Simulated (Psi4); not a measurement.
**Interaction calculation of K₂Br₂ (part 1 of 2)**

The run: interaction calculation of K₂Br₂. Method and program: B3LYP/def2-TZVPPD, RKS (Psi4 1.11).

The geometry comes from this level: GFN2-xTB.

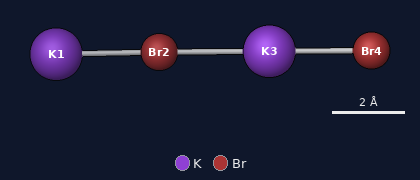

**Figure 1.** The structure (ball-and-stick view, seen on its broad side; atoms are numbered from 1 in the order of the input). Sticks mark near contacts. Bond lengths as drawn: Br–K 2.87 to 3.09 Å.

The input (calc.inp):
```
memory 1.6 GB

molecule mol {
  0 1
  K      2.316870     0.525710     3.745090
  Br     0.796000     0.164780     1.304830
  --
  0 1
  K     -0.807060    -0.184340    -1.311580
  Br    -2.305810    -0.506160    -3.738350
  symmetry c1
  no_reorient
  no_com
}


energy_value, wavefunction = energy('b3lyp/def2-TZVPPD', bsse_type='cp', return_wfn=True)
```

Command:
```bash
psi4 -n 1 calc.inp calc.out
```

Log:
```
Psi4 1.11 release

  //>>>>>>>>>>>>>>>>>>>>>>>>>>>>>>>>>>>//
  //   ManyBody Setup: N-Body Levels 2 //
  //<<<<<<<<<<<<<<<<<<<<<<<<<<<<<<<<<<<//

    Model chemistry "(auto)" (§A):          3
        Number of 1-body computations:      2 (nocp: 0, cp: 2, vmfc_compute: 0)
        Number of 2-body computations:      1 (nocp: 0, cp: 1, vmfc_compute: 0)

    -----------------------------------------------------------------------
                               Psi4 1.11 release

    h
    h
    h

    -----------------------------------------------------------------------

    Memory:     1.5 GiB
    Threads:    1
                ecpint, einsums, f̶o̶r̶t̶e̶, gauxc, gcp, g̶d̶m̶a̶, geometric, g̶p̶u̶_̶d̶f̶c̶c̶,
                i̶n̶t̶e̶g̶r̶a̶t̶o̶r̶x̶x̶, i̶p̶i̶, libefp, m̶d̶i̶, m̶p̶2̶d̶, m̶r̶c̶c̶, ooo,
                o̶p̶e̶n̶f̶e̶r̶m̶i̶o̶n̶p̶s̶i̶4̶, pcmsolver, p̶s̶i̶4̶f̶o̶c̶k̶c̶i̶, p̶s̶i̶x̶a̶s̶,
                p̶y̶e̶i̶n̶s̶u̶m̶s̶, r̶e̶s̶p̶, s̶i̶m̶i̶n̶t̶, s̶n̶s̶m̶p̶2̶,
                v̶2̶r̶d̶m̶_̶c̶a̶s̶s̶c̶f̶

   => Loading Basis Set <=

    Name: DEF2-TZVPPD
    Role: ORBITAL
    Keyword: BASIS

         ---------------------------------------------------------
                                   SCF
                              RKS Reference
                        1 Threads,   1525 MiB Core
         ---------------------------------------------------------

  ==> Geometry <==

    Molecular point group: c1
    Full point group: C1

    Geometry (in Bohr), charge = 0, multiplicity = 1:

       Center              X                  Y                   Z               Mass
    ------------   -----------------  -----------------  -----------------  -----------------
      Gh(K)           4.378249768289     0.993447921414     7.077194415191    38.963706486400
      Gh(BR)          1.504221995864     0.311389070953     2.465771340281    78.918337600000
         K           -1.525122366812    -0.348352113967    -2.478526991628    38.963706486400
         BR          -4.357349397342    -0.956503775662    -7.064457661105    78.918337600000

  Running in c1 symmetry.

  Rotational constants: A =    587.41849  B =      0.00651  C =      0.00651 [cm^-1]
  Rotational constants: A = 17610363.31720  B =    195.17668  C =    195.17466 [MHz]
  Nuclear repulsion =  122.598364088231776

  Charge       = 0
  Multiplicity = 1
  Electrons    = 54
  Nalpha       = 27
  Nbeta        = 27

  ==> Algorithm <==

  SCF Algorithm Type is DF.
  DIIS enabled.
  MOM disabled.
  Fractional occupation disabled.
  Guess Type is SAD.
  Energy threshold   = 1.00e-06
  Density threshold  = 1.00e-06
  Integral threshold = 1.00e-12

  ==> Primary Basis <==

  Basis Set: DEF2-TZVPPD
    Blend: DEF2-TZVPPD
    Number of shells: 66
    Number of basis functions: 186
    Number of Cartesian functions: 208
    Spherical Harmonics?: true
    Max angular momentum: 3

  ==> DFT Potential <==

   => LibXC <=

    Version 7.1.2

   => Composite Functional: B3LYP <=

    B3LYP Hyb-GGA Exchange-Correlation Functional

    Deriv               =              1
    GGA                 =           TRUE
    Meta                =          FALSE

    Exchange Hybrid     =           TRUE
    MP2 Hybrid          =          FALSE

   => Exchange Functionals <=

    0.0800   Slater exchange
    0.7200         Becke 88

   => Exact (HF) Exchange <=

    0.2000               HF

   => Correlation Functionals <=

    0.1900   Vosko, Wilk & Nusair (VWN5_RPA)
    0.8100   Lee, Yang & Parr

   => LibXC Density Thresholds  <==

    XC_HYB_GGA_XC_B3LYP:  1.00E-15

   => Molecular Quadrature <=

    Radial Scheme          =       TREUTLER
    Pruning Scheme         =           NONE
    Nuclear Scheme         =       TREUTLER

    Blocking Scheme        =         OCTREE
    BS radius alpha        =              1
    Pruning alpha          =              1
    Radial Points          =             75
    Spherical Points       =            302
    Total Points           =          87291
    Total Blocks           =            840
    Max Points             =            255
    Max Functions          =            150
    Weights Tolerance      =       1.00E-15

   => Loading Basis Set <=

    Name: (DEF2-TZVPPD AUX)
    Role: JKFIT
    Keyword: DF_BASIS_SCF

  ==> Integral Setup <==

  DFHelper Memory: AOs need 0.199 GiB; user supplied 0.843 GiB.
  SCF_SUBTYPE=INCORE selected. In-core MEM_DF algorithm will be used.
  Using in-core AOs.

  ==> MemDFJK: Density-Fitted J/K Matrices <==

    J tasked:                   Yes
    K tasked:                   Yes
    wK tasked:                   No
    Memory [MiB]:               862
    Algorithm:                 Core
    Schwarz Cutoff:           1E-12
    Mask sparsity (%):      15.9151
    Fitting Condition:        1E-10

   => Auxiliary Basis Set <=

  Basis Set: (DEF2-TZVPPD AUX)
    Blend: DEF2-UNIVERSAL-JKFIT
    Number of shells: 208
    Number of basis functions: 852
    Number of Cartesian functions: 1148
    Spherical Harmonics?: true
    Max angular momentum: 5

  Cached 100.0% of DFT collocation blocks in 0.275 [GiB].

  Minimum eigenvalue in the overlap matrix is 3.9425304637E-04.
  Reciprocal condition number of the overlap matrix is 7.3749624102E-05.
    Using symmetric orthogonalization.

  ==> Pre-Iterations <==

  SCF Guess: Superposition of Atomic Densities via on-the-fly atomic UHF (no occupation information).

   -------------------------
    Irrep   Nso     Nmo
   -------------------------
     A        186     186
   -------------------------
    Total     186     186
   -------------------------

  ==> Iterations <==

                           Total Energy        Delta E     RMS |[F,P]|

   @DF-RKS iter SAD: -3172.38454406694245   -3.17238e+03   0.00000e+00
   @DF-RKS iter   1: -3173.72044073898360   -1.33590e+00   8.88994e-03 DIIS/ADIIS
   @DF-RKS iter   2: -3171.63715953660812    2.08328e+00   1.25365e-02 DIIS/ADIIS
   @DF-RKS iter   3: -3174.11646380849743   -2.47930e+00   1.80767e-03 DIIS/ADIIS
   @DF-RKS iter   4: -3174.20216379418844   -8.57000e-02   6.27933e-04 DIIS/ADIIS
   @DF-RKS iter   5: -3174.20786654500989   -5.70275e-03   1.12154e-04 DIIS/ADIIS
   @DF-RKS iter   6: -3174.20808973089424   -2.23186e-04   3.95117e-05 DIIS
   @DF-RKS iter   7: -3174.20812507093251   -3.53400e-05   5.19489e-06 DIIS
   @DF-RKS iter   8: -3174.20812554648865   -4.75556e-07   8.29982e-07 DIIS
  Energy and wave function converged.

  ==> Post-Iterations <==

   Electrons on quadrature grid:
      Ntotal   =   54.0000155385 ; deviation = 1.554e-05

    Orbital Energies [Eh]
    ---------------------

    Doubly Occupied:

       1A   -482.736788     2A   -129.818531     3A    -62.384789
       4A    -56.198731     5A    -56.198571     6A    -56.198571
       7A    -13.231740     8A    -10.573903     9A    -10.573903
      10A    -10.573392    11A     -8.574921    12A     -6.397502
      13A     -6.396931    14A     -6.396931    15A     -2.513270
      16A     -2.513070    17A     -2.513070    18A     -2.512596
      19A     -2.512525    20A     -1.400853    21A     -0.768768
      22A     -0.768768    23A     -0.766652    24A     -0.641752
      25A     -0.215344    26A     -0.204811    27A     -0.204811

    Virtual:

      28A     -0.063848    29A     -0.009604    30A     -0.009602
      31A     -0.004282    32A      0.010828    33A      0.019065
      34A      0.019068    35A      0.025884    36A      0.042084
      37A      0.042203    38A      0.042213    39A      0.056363
      40A      0.059928    41A      0.059931    42A      0.069745
      43A      0.071848    44A      0.071849    45A      0.090699
      46A      0.091226    47A      0.091236    48A      0.107079
      49A      0.107099    50A      0.113460    51A      0.137187
      52A      0.137241    53A      0.144764    54A      0.151826
      55A      0.151840    56A      0.166396    57A      0.185682
      58A      0.185691    59A      0.200570    60A      0.201312
      61A      0.201541    62A      0.210727    63A      0.224050
      64A      0.224054    65A      0.239698    66A      0.239703
      67A      0.243042    68A      0.258097    69A      0.258116
      70A      0.264664    71A      0.273717    72A      0.279218
      73A      0.279255    74A      0.311635    75A      0.312151
      76A      0.312195    77A      0.349591    78A      0.349599
      79A      0.419634    80A      0.473605    81A      0.479685
      82A      0.479713    83A      0.539871    84A      0.539886
      85A      0.561638    86A      0.578118    87A      0.578120
      88A      0.605556    89A      0.625851    90A      0.625861
      91A      0.639712    92A      0.650807    93A      0.650859
      94A      0.697886    95A      0.704369    96A      0.704440
      97A      0.758316    98A      0.758343    99A      0.776539
     100A      0.797890   101A      0.797940   102A      0.874871
     103A      0.888536   104A      0.888553   105A      0.903580
     106A      0.903636   107A      0.962640   108A      1.016037
     109A      1.088511   110A      1.103956   111A      1.103957
     112A      1.150090   113A      1.150107   114A      1.189551
     115A      1.360267   116A      1.432193   117A      1.592622
     118A      1.592845   119A      1.623947   120A      1.623991
     121A      1.627394   122A      1.627395   123A      1.631560
     124A      1.631561   125A      1.637682   126A      1.659823
     127A      1.659824   128A      1.807119   129A      1.807122
     130A      1.863038   131A      1.974185   132A      2.163861
     133A      2.311628   134A      2.311657   135A      2.394453
     136A      2.394456   137A      2.450217   138A      2.474455
     139A      2.474456   140A      2.475335   141A      2.475501
     142A      2.489629   143A      2.489712   144A      2.577409
     145A      2.632362   146A      2.632395   147A      2.789476
     148A      2.801998   149A      2.802018   150A      3.019630
     151A      3.530785   152A      3.530812   153A      3.565119
     154A      3.565129   155A      3.612187   156A      4.219862
     157A      4.220450   158A      4.258310   159A      4.258311
     160A      4.303554   161A      4.350253   162A      5.754879
     163A      5.754960   164A      5.827291   165A      5.827297
     166A      5.877421   167A      7.522835   168A     10.624417
     169A     13.008074   170A     13.008094   171A     13.138994
     172A     13.932100   173A     31.387851   174A     31.387876
     175A     31.474426   176A     31.474431   177A     31.510785
     178A     31.820706   179A     31.821046   180A     32.043379
     181A     50.574345   182A    137.662333   183A    137.662379
     184A    137.855403   185A    197.998875   186A    717.223396

    Final Occupation by Irrep:
              A
    DOCC [    27 ]
    NA   [    27 ]
    NB   [    27 ]

  @DF-RKS Final Energy: -3174.20812554648865

   => Energetics <=

    Nuclear Repulsion Energy =            122.5983640882317758
    One-Electron Energy =               -4655.3631856174861241
    Two-Electron Energy =                1458.9949706584384330
    DFT Exchange-Correlation Energy =    -100.4382746756723748
    Empirical Dispersion Energy =           0.0000000000000000
    VV10 Nonlocal Energy =                  0.0000000000000000
    Total Energy =                      -3174.2081255464886453

Computation Completed

Properties will be evaluated at   0.000000,   0.000000,   0.000000 [a0]

Properties computed using the SCF density matrix

 Multipole Moments:

 ------------------------------------------------------------------------------------
     Multipole            Electronic (a.u.)      Nuclear  (a.u.)        Total (a.u.)
 ------------------------------------------------------------------------------------

 L = 1.  Multiply by 2.5417464519 to convert [e a0] to [Debye]
 Dipole X            :        183.6800404         -181.4845539            2.1954865
 Dipole Y            :         40.5677590          -40.0963223            0.4714367
 Dipole Z            :        297.9029802         -294.3480310            3.5549492
 Magnitude           :                                                    4.2047684

 ------------------------------------------------------------------------------------

	total time  =          9 seconds =       0.15 minutes

    Psi4 run time: 0:00:08.98

    -----------------------------------------------------------------------
                               Psi4 1.11 release

    h
    h
    h
```

Run time: the Psi4 run behind this (4 atoms in its input) took 33 s (wall time) on one thread of Intel Xeon Platinum 8259CL (Skylake/Cascade Lake). The host was shared with other jobs, which can slow a run.
